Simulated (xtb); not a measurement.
Si$_{4}$AsH$_{11}$: energy and gradient calculation

Si$_{4}$AsH$_{11}$, SMILES [SiH3][SiH]([SiH3])[SiH2][AsH2], computed with GFN1-xTB (xtb 6.7.1).

The geometry was optimised with GFN1-xTB.

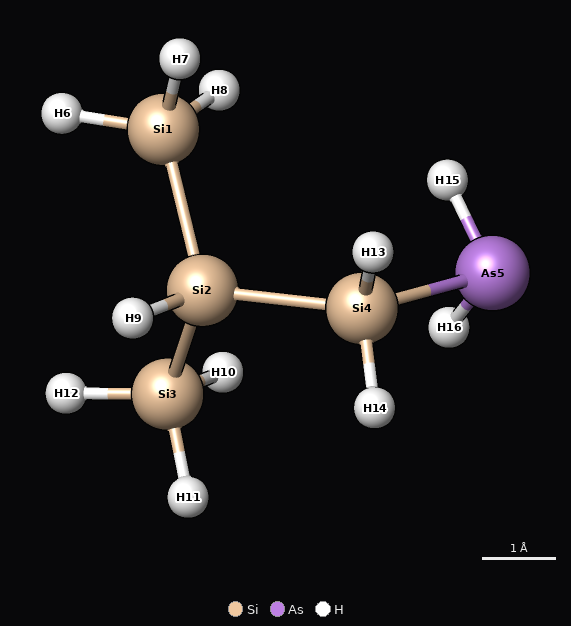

Fig. 1: The input geometry (ball-and-stick view, seen at a tilt; atoms are numbered from 1 in the order of the input). Bond lengths as drawn: As–H 1.49 Å, As–Si 2.32 Å, H–Si 1.46 to 1.48 Å and Si–Si 2.34 to 2.35 Å.

Summary:

```json
{"quantity": "outcome", "value": "converged"}
{"quantity": "electrons treated", "value": "32"}
{"quantity": "total energy", "value": "−15.684789 hartree"}
{"quantity": "dispersion energy", "value": "−0.008443 hartree"}
{"quantity": "basis functions", "value": "72"}
{"quantity": "largest force", "value": "0.002 eV/Å"}
{"quantity": "HOMO", "value": "−11.05 eV"}
{"quantity": "LUMO", "value": "−7.56 eV"}
{"quantity": "dipole moment", "value": "1.15 D"}
{"quantity": "hardware", "value": "1 thread of Intel Xeon @ 2.70GHz, 189 GiB of memory available, shared host"}
{"quantity": "peak memory", "value": "0.071 GiB"}
```

Input (struc.tmol):
```
$coord
     -2.117438122643      3.729525685039      1.330782931484  si
      1.248712125891      0.898942717484      0.965253207198  si
      0.642487985112     -2.601132421502      3.584697074848  si
      2.153626377930     -0.211271380733     -3.237875639195  si
     -0.853079064440     -2.398175835718     -5.571403944189  as
     -2.586657119388      4.659762267147      3.891513008442  h
     -1.883981357207      6.032062481589     -0.182793208035  h
     -4.553786426078      2.675682117119      0.551818925652  h
      3.452416246124      2.246733184090      2.050126078084  h
     -1.622726720477     -4.070016538174      2.981042961597  h
      2.674359308832     -4.476156476879      3.528175366460  h
      0.353586655179     -2.012180377502      6.270300254121  h
      2.882021312667      2.060992003301     -4.655283616232  h
      4.533056130491     -1.637768940429     -3.318434663888  h
     -2.942209089736     -0.701466337461     -4.725959373293  h
     -1.380350447733     -4.195588839155     -3.461902671269  h
$end
```

Run as:
```bash
xtb --acc 0.0001 --grad --gfn 1 --parallel 1 -- struc.tmol | tee struc.out
```

What the program printed:
```
* xtb version 6.7.1
   ID    Z sym.   atoms
    1   14 si     1-4
    2   33 as     5
    3    1 h      6-16

           -------------------------------------------------
          |                Calculation Setup                |
           -------------------------------------------------

          program call               : xtb --acc 0.0001 --grad --gfn 1 --parallel 1 -- struc.tmol
          coordinate file            : struc.tmol
          omp threads                :                     1

           -------------------------------------------------
          |                 G F N 1 - x T B                 |
           -------------------------------------------------

      * Hamiltonian:
        H0-scaling (s, p, d)           1.850000    2.250000    2.000000
        zeta-weighting                 0.000000
      * Dispersion:
        s8                             2.400000
        a1                             0.630000
        a2                             5.000000
        s9                             0.000000
      * Repulsion:
        kExp                           1.500000
        rExp                           1.000000
      * Coulomb:
        alpha                          2.000000
        third order                    atomic
        anisotropic                    false
      * Halogen bond correction:
        rad-scale                      1.300000
        damping                        0.440000

          ...................................................
          :                      SETUP                      :
          :.................................................:
          :  # basis functions                  72          :
          :  # atomic orbitals                  67          :
          :  # shells                           37          :
          :  # electrons                        32          :
          :  # halogen bonds                     0          :
          :  max. iterations                   250          :
          :  Hamiltonian                  GFN1-xTB          :
          :  restarted?                      false          :
          :  GBSA solvation                  false          :
          :  PC potential                    false          :
          :  electronic temp.          300.0000000     K    :
          :  accuracy                    0.0001000          :
          :  -> integral cutoff          0.6500000E+02      :
          :  -> integral neglect         0.1000000E-11      :
          :  -> SCF convergence          0.1000000E-09 Eh   :
          :  -> wf. convergence          0.2000000E-08 e    :
          :  Broyden damping             0.4000000          :
          :  net charge                          0          :
          :  unpaired electrons                  0          :
          ...................................................

 iter      E             dE          RMSdq      gap      omega  full diag
   1    -15.5843241 -0.155843E+02  0.489E+00    2.86       0.0  T
   2    -15.4972526  0.870715E-01  0.395E+00    2.99       1.0  T
   3    -15.6490028 -0.151750E+00  0.251E+00    2.68       1.0  T
   4    -15.7954414 -0.146439E+00  0.510E-01    3.53       1.0  T
   5    -15.8000930 -0.465158E-02  0.113E-01    3.51       1.0  T
   6    -15.8001793 -0.862991E-04  0.397E-02    3.50       1.0  T
   7    -15.8001965 -0.171527E-04  0.156E-02    3.49       1.6  T
   8    -15.8001986 -0.216587E-05  0.561E-03    3.49       4.5  T
   9    -15.8001993 -0.640540E-06  0.149E-03    3.48      16.8  T
  10    -15.8001993 -0.501567E-07  0.208E-04    3.48     120.0  T
  11    -15.8001993 -0.515490E-09  0.233E-05    3.48    1072.6  T
  12    -15.8001993 -0.618705E-11  0.793E-06    3.48    3151.5  T
  13    -15.8001993 -0.948575E-12  0.157E-06    3.48   15916.9  T
  14    -15.8001993 -0.177636E-14  0.392E-07    3.48   63695.0  T
  15    -15.8001993  0.213163E-13  0.767E-08    3.48  100000.0  T
  16    -15.8001993 -0.195399E-13  0.638E-09    3.48  100000.0  T
  17    -15.8001993 -0.159872E-13  0.265E-09    3.48  100000.0  T

   *** convergence criteria satisfied after 17 iterations ***

         #    Occupation            Energy/Eh            Energy/eV
      -------------------------------------------------------------
         1        2.0000           -0.7367095             -20.0469
       ...           ...                  ...                  ...
        10        2.0000           -0.4817689             -13.1096
        11        2.0000           -0.4782428             -13.0136
        12        2.0000           -0.4752845             -12.9331
        13        2.0000           -0.4657434             -12.6735
        14        2.0000           -0.4315020             -11.7418
        15        2.0000           -0.4186574             -11.3922
        16        2.0000           -0.4059260             -11.0458 (HOMO)
        17                         -0.2778801              -7.5615 (LUMO)
        18                         -0.2746715              -7.4742
        19                         -0.2726377              -7.4188
        20                         -0.2538613              -6.9079
        21                         -0.2488722              -6.7722
       ...                                ...                  ...
        67                          1.8720017              50.9398
      -------------------------------------------------------------
                  HL-Gap            0.1280459 Eh            3.4843 eV
             Fermi-level           -0.3419030 Eh           -9.3037 eV

 SCC (total)                   0 d,  0 h,  0 min,  0.050 sec
 SCC setup                      ...        0 min,  0.000 sec (  0.323%)
 Dispersion                     ...        0 min,  0.000 sec (  0.179%)
 classical contributions        ...        0 min,  0.000 sec (  0.069%)
 integral evaluation            ...        0 min,  0.011 sec ( 21.997%)
 iterations                     ...        0 min,  0.016 sec ( 32.646%)
 molecular gradient             ...        0 min,  0.022 sec ( 44.130%)
 printout                       ...        0 min,  0.000 sec (  0.632%)

         :::::::::::::::::::::::::::::::::::::::::::::::::::::
         ::                     SUMMARY                     ::
         :::::::::::::::::::::::::::::::::::::::::::::::::::::
         :: total energy             -15.684789196240 Eh    ::
         :: gradient norm              0.000105211831 Eh/a0 ::
         :: HOMO-LUMO gap              3.484306963600 eV    ::
         ::.................................................::
         :: SCC energy               -15.800199317097 Eh    ::
         :: -> electrostatic           0.015681074692 Eh    ::
         :: repulsion energy           0.123852764975 Eh    ::
         :: dispersion energy         -0.008442644119 Eh    ::
         :: halogen bond corr.         0.000000000000 Eh    ::
         :: add. restraining           0.000000000000 Eh    ::
         :: total charge               0.000000000000 e     ::
         :::::::::::::::::::::::::::::::::::::::::::::::::::::

           -------------------------------------------------
          |                Property Printout                |
           -------------------------------------------------

    * Orbital Energies and Occupations

         #    Occupation            Energy/Eh            Energy/eV
      -------------------------------------------------------------
         1        2.0000           -0.7367095             -20.0469
       ...           ...                  ...                  ...
         4        2.0000           -0.6320896             -17.2000
         5        2.0000           -0.5856320             -15.9359
         6        2.0000           -0.5063607             -13.7788
         7        2.0000           -0.4850733             -13.1995
         8        2.0000           -0.4828879             -13.1400
         9        2.0000           -0.4824960             -13.1294
        10        2.0000           -0.4817689             -13.1096
        11        2.0000           -0.4782428             -13.0136
        12        2.0000           -0.4752845             -12.9331
        13        2.0000           -0.4657434             -12.6735
        14        2.0000           -0.4315020             -11.7418
        15        2.0000           -0.4186574             -11.3922
        16        2.0000           -0.4059260             -11.0458 (HOMO)
        17                         -0.2778801              -7.5615 (LUMO)
        18                         -0.2746715              -7.4742
        19                         -0.2726377              -7.4188
        20                         -0.2538613              -6.9079
        21                         -0.2488722              -6.7722
        22                         -0.2297416              -6.2516
        23                         -0.2075372              -5.6474
        24                         -0.1871649              -5.0930
        25                         -0.1807729              -4.9191
        26                         -0.1766233              -4.8062
        27                         -0.1642699              -4.4700
       ...                                ...                  ...
        67                          1.8720017              50.9398
      -------------------------------------------------------------
                  HL-Gap            0.1280459 Eh            3.4843 eV
             Fermi-level           -0.3419030 Eh           -9.3037 eV

  Mulliken/CM5 charges         n(s)   n(p)   n(d)
     1si    0.17505 -0.07868   1.328  2.052  0.445
     2si   -0.02225 -0.11200   1.363  2.215  0.445
     3si    0.17482 -0.07892   1.328  2.053  0.445
     4si    0.12180 -0.07803   1.334  2.025  0.519
     5as    0.07105 -0.02999   1.775  3.124  0.031
     6h    -0.05866  0.02647   1.059  0.000  0.000
     7h    -0.06042  0.02462   1.060  0.000  0.000
     8h    -0.06677  0.01828   1.067  0.000  0.000
     9h    -0.03997  0.04441   1.040  0.000  0.000
    10h    -0.06680  0.01825   1.067  0.000  0.000
    11h    -0.06055  0.02448   1.061  0.000  0.000
    12h    -0.05861  0.02652   1.059  0.000  0.000
    13h    -0.06297  0.02234   1.063  0.000  0.000
    14h    -0.06294  0.02237   1.063  0.000  0.000
    15h     0.00861  0.07494   0.991  0.000  0.000
    16h     0.00860  0.07493   0.991  0.000  0.000

Wiberg/Mayer (AO) data.
largest (>0.10) Wiberg bond orders for each atom

 ---------------------------------------------------------------------------
     #   Z sym  total        # sym  WBO       # sym  WBO       # sym  WBO
 ---------------------------------------------------------------------------
     1  14 si   4.012 --     2 si   0.998     8 h    0.915     6 h    0.911
                             7 h    0.911     3 si   0.108
     2  14 si   4.283 --     1 si   0.998     3 si   0.998     4 si   0.967
                             9 h    0.853
     3  14 si   4.013 --     2 si   0.998    10 h    0.915    12 h    0.911
                            11 h    0.911     1 si   0.108
     4  14 si   4.263 --     5 as   1.115     2 si   0.967    13 h    0.902
                            14 h    0.902
     5  33 as   3.108 --     4 si   1.115    15 h    0.925    16 h    0.925
     6   1 h    0.988 --     1 si   0.911
     7   1 h    0.988 --     1 si   0.911
     8   1 h    0.988 --     1 si   0.915
     9   1 h    0.991 --     2 si   0.853
    10   1 h    0.988 --     3 si   0.915
    11   1 h    0.988 --     3 si   0.911
    12   1 h    0.988 --     3 si   0.911
    13   1 h    0.988 --     4 si   0.902
    14   1 h    0.988 --     4 si   0.902
    15   1 h    1.000 --     5 as   0.925
    16   1 h    1.000 --     5 as   0.925
 ---------------------------------------------------------------------------

Topologies differ in total number of bonds
Writing topology from bond orders to xtbtopo.mol

 dipole moment from electron density (au)
     X       Y       Z
  -0.1437  -0.2011  -0.3813  total (Debye):    1.155

           -------------------------------------------------
          | TOTAL ENERGY              -15.684789196240 Eh   |
          | GRADIENT NORM               0.000105211831 Eh/α |
          | HOMO-LUMO GAP               3.484306963600 eV   |
           -------------------------------------------------

------------------------------------------------------------------------
------------------------------------------------------------------------
 total:
 *  cpu-time:     0 d,  0 h,  0 min,  0.070 sec
 * ratio c/w:     1.000 speedup
 SCF:
 *  cpu-time:     0 d,  0 h,  0 min,  0.051 sec
 * ratio c/w:     1.000 speedup
```

Standard error:
```
normal termination of xtb
```
